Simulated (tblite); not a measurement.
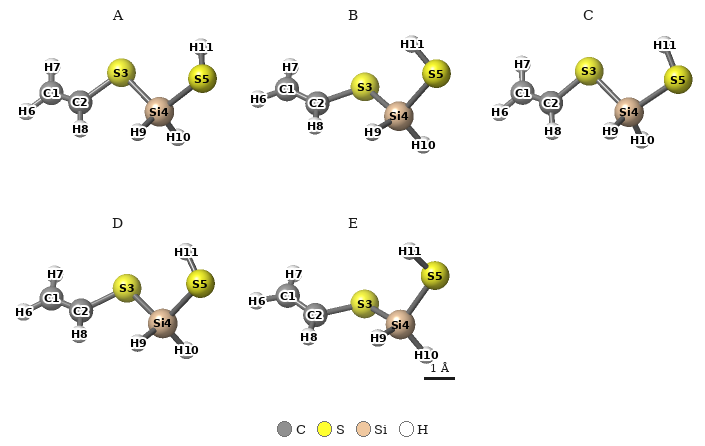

5 geometries from one relaxation of C2H6S2Si, in shuffled order. A ball-and-stick model, seen at a tilt.

Method: GFN2-xTB geometry optimisation, gas phase in tblite. 

Order the frames from highest to lowest energy.

Answer. E, B, D, A, C. They are steps 0, 46, 61, 81, 120, at +35.4 kJ/mol, +6.33 kJ/mol, +4.47 kJ/mol, +1.97 kJ/mol relative to the last. Over 120 geometry steps the energy falls by 35.4 kJ/mol. The atom that moves furthest after the best rigid fit is S3 (1.32 Å). Largest moves by element: S 1.32 Å, H 1.01 Å, Si 0.36 Å, C 0.22 Å. Near-neighbour distances that change, for instance: S5–H11 1.418 → 1.324 Å, C2–S3 1.802 → 1.761 Å, C1–H6 1.117 → 1.076 Å, Si4–H10 1.478 → 1.454 Å. Bond angles that change, for instance: Si4–S5–H11 105.8° → 97.2°, S3–C2–H8 122.0° → 114.5°, C2–S3–Si4 106.4° → 99.8°. Among other motions, groups turn about Si4–S5 by about 70°, S3–Si4 by about 55°, C2–S3 by about 35°. The run took 1.2 s on 1 thread of Arm Neoverse N1, on a shared host.
